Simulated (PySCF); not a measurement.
Run report: C$_{6}$H$_{4}$FNO$_{2}$, NMR shielding calculation

C$_{6}$H$_{4}$FNO$_{2}$, computed with GIAO PBE0/pcSseg-2 NMR shielding, non-relativistic, gas phase (PySCF 2.14.0).

The geometry comes from this level: PBE0-D3(BJ)/def2-TZVP. Figures and captions count atoms from 1; the log counts them from 0 in places.

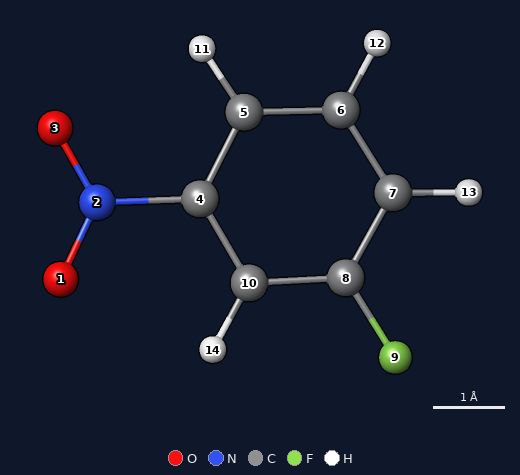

*The structure (ball-and-stick view, seen on its broad side; atoms are numbered from 1 in the order of the input).*

Bond lengths as drawn: C–C 1.38 to 1.39 Å, C–F 1.33 Å, C–H 1.08 Å, C–N 1.47 Å and N–O 1.21 Å.

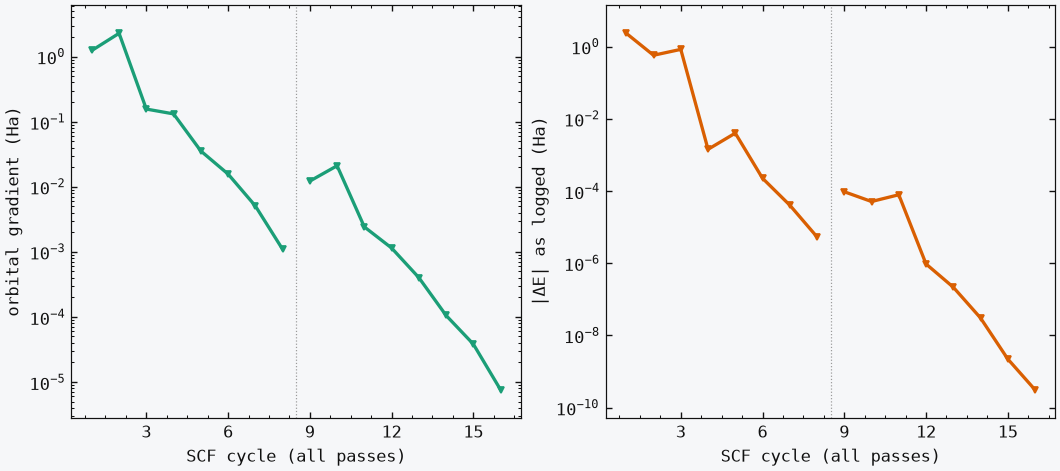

*Convergence of the self-consistent field: orbital gradient and size of the energy change against the SCF cycle. The dotted line marks the change from a coarse to the final integration grid.*

The first 8 cycles use a coarse grid, the final grid takes over at cycle 9, and the field converges after 16 cycles in all.

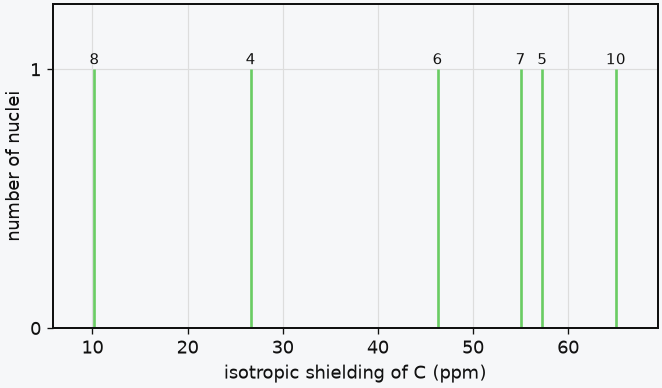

*Isotropic shieldings of the carbon nuclei in this fixed geometry, labelled by atom number; shielding grows to the right, so chemical shift grows to the left.*

The least shielded is C8 (10.2 ppm), the most shielded C10 (65.0 ppm).

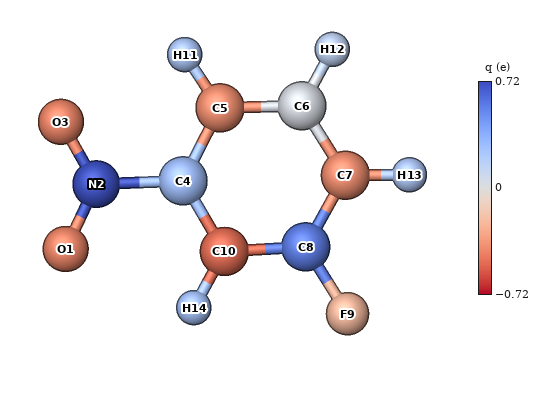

*ESP-fitted charges, as the colour of each atom (ball-and-stick view, seen on its broad side; atoms are numbered from 1 in the order of the input).*

By element: O −0.42, N +0.69, C −0.49 to +0.54, F −0.22 and H +0.14 to +0.24 e.

These pictures come from the run below.

**Input file**
```
{"job": {"kind": "nmr", "xc": "PBE0", "basis": "pcSseg-2"}, "charge": 0, "multiplicity": 1}
O      2.690402     1.465582     0.166423
N      2.295007     0.320932     0.181967
O      2.998738    -0.659250     0.284134
C      0.846354     0.103954     0.067361
C      0.359265    -1.190052     0.082699
C     -1.009191    -1.377401    -0.027000
C     -1.864215    -0.292479    -0.148305
C     -1.328815     0.983161    -0.157901
F     -2.149998     2.027531    -0.273575
C      0.026908     1.212215    -0.051774
H      1.046657    -2.018226     0.178752
H     -1.416221    -2.380787    -0.017874
H     -2.935887    -0.419941    -0.235379
H      0.437440     2.211896    -0.060865
```

The first line tells a small driver script what to run in PySCF; the rest is the geometry in Å.

Command:
```bash
OMP_NUM_THREADS=2 python <driver script> task.json out
```

**Log**
```
coarse grid: 13320 points
cycle   1  E = -535.3526144571  dE =  2.338e+00  |g| = 1.239e+00  |ddm| = 3.340e+00
cycle   2  E = -534.7766989968  dE =  5.759e-01  |g| = 2.277e+00  |ddm| = 2.356e+00
cycle   3  E = -535.6148421522  dE = -8.381e-01  |g| = 1.560e-01  |ddm| = 1.575e+00
cycle   4  E = -535.6162724998  dE = -1.430e-03  |g| = 1.315e-01  |ddm| = 2.075e-01
cycle   5  E = -535.6202855690  dE = -4.013e-03  |g| = 3.540e-02  |ddm| = 1.032e-01
cycle   6  E = -535.6205112349  dE = -2.257e-04  |g| = 1.565e-02  |ddm| = 3.194e-02
cycle   7  E = -535.6205518924  dE = -4.066e-05  |g| = 5.070e-03  |ddm| = 1.275e-02
cycle   8  E = -535.6205572586  dE = -5.366e-06  |g| = 1.093e-03  |ddm| = 4.094e-03
final grid: 133752 points
cycle   9  E = -535.6176641852  dE = -9.553e-05  |g| = 1.220e-02  |ddm| = 7.967e-02
cycle  10  E = -535.6176129435  dE =  5.124e-05  |g| = 2.100e-02  |ddm| = 2.290e-02
cycle  11  E = -535.6176918284  dE = -7.888e-05  |g| = 2.414e-03  |ddm| = 1.444e-02
cycle  12  E = -535.6176927835  dE = -9.551e-07  |g| = 1.144e-03  |ddm| = 2.275e-03
cycle  13  E = -535.6176930005  dE = -2.170e-07  |g| = 4.014e-04  |ddm| = 9.889e-04
cycle  14  E = -535.6176930310  dE = -3.051e-08  |g| = 1.053e-04  |ddm| = 3.205e-04
cycle  15  E = -535.6176930332  dE = -2.228e-09  |g| = 3.815e-05  |ddm| = 9.670e-05
cycle  16  E = -535.6176930335  dE = -3.124e-10  |g| = 7.576e-06  |ddm| = 3.047e-05
converged SCF energy = -535.6176930335

GIAO shielding tensors (ppm)
atom      isotropic    diamagn.    paramagn.     s11        s22        s33       span
  0 O     -289.675     395.860    -685.534   -638.912   -428.221    198.108    837.020
  1 N     -138.079     305.783    -443.862   -284.720   -179.053     49.536    334.256
  2 O     -291.465     395.702    -687.167   -642.800   -429.997    198.402    841.202
  3 C       26.630     258.631    -232.001    -54.063     32.147    101.808    155.871
  4 C       57.282     256.555    -199.273    -36.936     27.591    181.191    218.127
  5 C       46.276     253.609    -207.334    -61.527     24.397    175.958    237.485
  6 C       55.001     256.215    -201.214    -37.773     35.420    167.357    205.130
  7 C       10.207     252.796    -242.588    -75.735     24.947     81.410    157.145
  8 F      286.477     468.050    -181.573    203.161    289.183    367.087    163.927
  9 C       65.022     256.809    -191.787     -9.086     33.718    170.434    179.520
 10 H       22.937      31.749      -8.812     19.183     23.104     26.523      7.341
 11 H       23.734      30.312      -6.578     20.241     23.955     27.006      6.765
 12 H       23.862      30.012      -6.150     20.862     23.323     27.401      6.539
 13 H       23.031      31.284      -8.253     19.168     22.923     27.001      7.833
```

**Key numbers**

| quantity | value |
| --- | --- |
| outcome | converged |
| total energy | −535.617693 hartree |
| HOMO | −8.07 eV |
| LUMO | −2.75 eV |
| dipole moment | 4.02 D |
| isotropic shielding, O | −291.5 to −289.7 ppm |
| isotropic shielding, N | −138.1 ppm |
| isotropic shielding, C | 10.2 to 65.0 ppm |
| isotropic shielding, F | 286.5 ppm |
| isotropic shielding, H | 22.9 to 23.9 ppm |
| hardware | 2 CPU threads, shared host |
| wall time | 1.8 min (CPU time 4 min) |
| peak memory | 2.5 GiB |

Hardware: 2 threads of Intel Xeon at 2.7 GHz. The machine was shared with other jobs.
